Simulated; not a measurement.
Ligand exchange: C3H8Sn + C2H6SSi → C2H6Sn + C3H8SSi

Species: C3H8Sn `C=[CH][SnH2][CH3]`, singlet; C2H6SSi `C=CS[SiH3]`, singlet; C2H6Sn `C=[CH][SnH3]`, singlet; C3H8SSi `C=CS[SiH2]C`, singlet. The partners trade CH3 for H: Sn–CH3 and Si–H bonds give way to Sn–H and Si–CH3.

Shapes, held fixed at every level: PBE0-D4/def2-TZVP. Flexible molecules stand in one conformer, not always the lowest. Programs: an electronic-structure code. The zero-point and thermal change to 298 K, harmonic and unscaled (PBE0-D4/def2-TZVP), is -1.6 kJ/mol.

```csv
level,kind,ΔH(298 K) (kJ/mol),less CCSD(T)/def2-TZVPP,core time (sum over the molecules)
HF/def2-SVP,Hartree–Fock,-27.0,-8.3,–
BHLYP-D4/def2-TZVPP,global hybrid,-23.5,-4.8,33 s
PBE0-D4/def2-TZVPP,global hybrid,-25.1,-6.4,31 s
wB97M-V/def2-TZVPP,range-separated hybrid,-24.2,-5.5,1.9 min
wB97X-V/def2-TZVPP,range-separated hybrid,-23.3,-4.6,78 s
CCSD(T)/def2-SVP,coupled cluster or CI,-22.6,-3.9,50 s
CCSD/def2-SVP,coupled cluster or CI,-22.9,-4.2,–
CCSD(T)/def2-TZVPP,coupled cluster or CI,-18.7,0.0,22 min
```

The highest level, CCSD(T)/def2-TZVPP, gives ΔH(298 K) = -18.7 kJ/mol; the levels span -27.0 to -18.7. The column of differences is taken from that level and isn't an error. No measured value is set beside it here. For atoms past krypton def2 sets carry core potentials with scalar relativity. Outer-core shells of Sn are correlated in most correlated rows, in sets that cover them unevenly. CCSD(T)/def2-TZVPP lies outside the range of all other levels here, so it shouldn't be taken on trust. Core time is wall time times threads, on shared x86 and Arm servers, and rough.

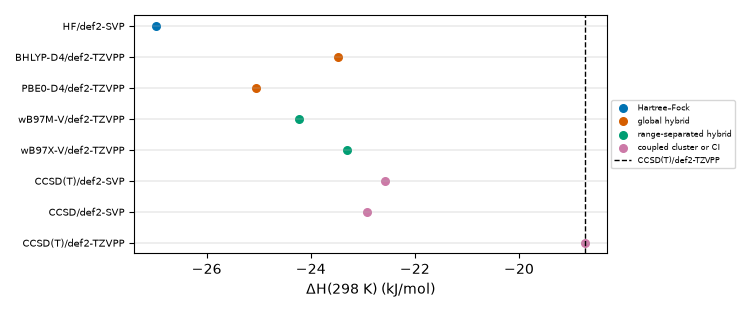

The values of the table, level by level.

Cost: 28 timed runs behind this (inputs of 9 to 13 atoms) took 1.6 s to 3.7 min of wall time each (median 6 s), on 2 to 4 threads of Arm Neoverse V2 or Intel Xeon Platinum 8581C (where recorded). For example: PBE0-D4/def2-TZVPP single point (4 runs), 1.6 to 4.1 s each; PBE0-D4/def2-TZVP vibrational analysis (4 runs), 69 s to 3.6 min each. Each time covers all that its run computed. Some hosts were shared, so the times are rough. The program was a development build.
